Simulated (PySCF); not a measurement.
# C4H9NSi: excited-state calculation

System: C4H9NSi.
Method: TDDFT HCTH407/def2-TZVP, vertical, gas phase, core orbitals frozen in the response (PySCF 2.14.0).

The geometry comes from this level: GFN2-xTB. It belongs to a series of runs on one base structure; here: HCTH407/def2-TZVP; 1 states; grid level 1.

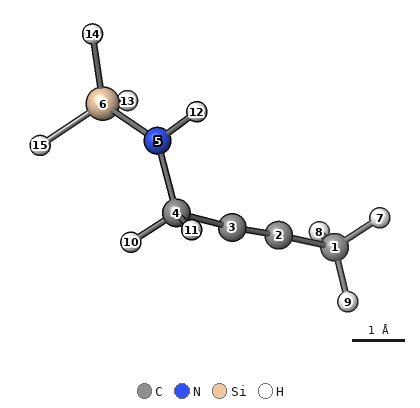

Fig. 1: The structure (ball-and-stick view, seen at a tilt; atoms are numbered from 1 in the order of the input). Bond lengths as drawn: C–C 1.20 to 1.46 Å, C–H 1.09 to 1.10 Å, C–N 1.45 Å, H–N 1.01 Å, H–Si 1.46 to 1.47 Å and N–Si 1.72 Å.

Input:
```
{"job": {"kind": "uv", "xc": "HCTH407", "basis": "def2-TZVP", "nstates": 1, "ntriplets": 0, "tda": false, "grid": 1}, "charge": 0, "multiplicity": 1}
C      2.935405     0.988808     0.112383
C      1.753214     0.153844     0.098117
C      0.798232    -0.570449     0.067001
C     -0.415056    -1.374736     0.074830
N     -1.587368    -0.641579     0.510096
Si    -2.505139     0.359750    -0.544339
H      3.120434     1.360327     1.120069
H      2.802519     1.836949    -0.558748
H      3.800224     0.411860    -0.214591
H     -0.605428    -1.743941    -0.937472
H     -0.264067    -2.239816     0.735484
H     -1.492644    -0.342734     1.469897
H     -1.820367     1.552191    -1.067183
H     -3.653640     0.758748     0.266165
H     -2.870733    -0.501234    -1.670585
```

The first line tells a small driver script what to run in PySCF; the rest is the geometry in Å.

Hardware: 1 CPU thread, shared host.

Run as:
```bash
OMP_NUM_THREADS=1 python <driver script> task.json out
```

The program's output:
```
final grid: 54504 points
cycle   1  E = -502.0297088055  dE =  4.585e-01  |g| = 6.327e-01  |ddm| = 4.175e+00
cycle   2  E = -501.8862309765  dE =  1.435e-01  |g| = 9.821e-01  |ddm| = 8.808e+00
cycle   3  E = -502.1244002126  dE = -2.382e-01  |g| = 1.868e-01  |ddm| = 7.404e+00
cycle   4  E = -502.1311997127  dE = -6.800e-03  |g| = 7.858e-02  |ddm| = 5.676e-01
cycle   5  E = -502.1321293133  dE = -9.296e-04  |g| = 5.262e-02  |ddm| = 1.655e-01
cycle   6  E = -502.1327778489  dE = -6.485e-04  |g| = 1.220e-02  |ddm| = 5.276e-02
cycle   7  E = -502.1328165540  dE = -3.871e-05  |g| = 1.738e-03  |ddm| = 3.039e-02
cycle   8  E = -502.1328172513  dE = -6.973e-07  |g| = 5.416e-04  |ddm| = 5.596e-03
cycle   9  E = -502.1328173157  dE = -6.446e-08  |g| = 1.565e-04  |ddm| = 7.214e-04
cycle  10  E = -502.1328173216  dE = -5.834e-09  |g| = 3.253e-05  |ddm| = 4.690e-04
cycle  11  E = -502.1328173218  dE = -2.465e-10  |g| = 9.615e-06  |ddm| = 9.666e-05
converged SCF energy = -502.1328173218

Static polarisability (au): isotropic 81.557, principal 63.702 73.126 107.843

Singlet excitations
state   eV       nm        f      main configurations
  1   5.1842    239.2   0.01602   H->L 0.98
```

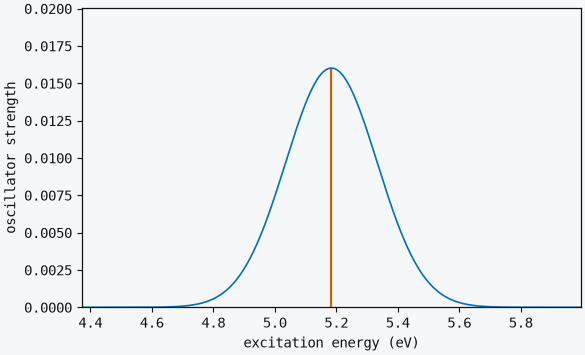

Fig. 2: Computed excitations as sticks (degenerate states added up, dark ones marked on the axis), with a Gaussian envelope of 0.35 eV full width at half maximum, scaled to the tallest. Of the 1 states the lowest lies at 5.18 eV (f = 0.016); the strongest line is at 5.18 eV, or 239 nm (f = 0.016).

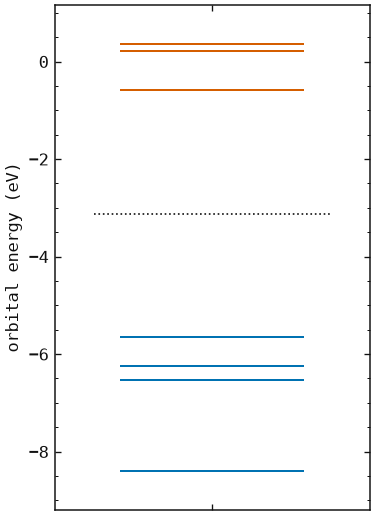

Fig. 3: Orbital energies near the frontier; the dotted line parts filled from empty levels, and levels within 0.02 eV of each other stand side by side. Highest filled −5.65 eV, lowest empty −0.59 eV, 5.06 eV apart.

Key numbers:

```json
{"quantity": "outcome", "value": "converged"}
{"quantity": "total energy", "value": "−502.132817 hartree"}
{"quantity": "HOMO", "value": "−5.65 eV"}
{"quantity": "LUMO", "value": "−0.59 eV"}
{"quantity": "dipole moment", "value": "1.31 D"}
{"quantity": "mean polarisability", "value": "81.56 a.u."}
{"quantity": "lowest excitation", "value": "5.18 eV"}
{"quantity": "wall time", "value": "30 s"}
{"quantity": "peak memory", "value": "0.74 GiB"}
```

Remarks:

Settings chosen away from the usual ones: HCTH407/def2-TZVP; 1 states; grid level 1.

Hardware used: one thread of Arm Neoverse V1. The machine was shared with other jobs.
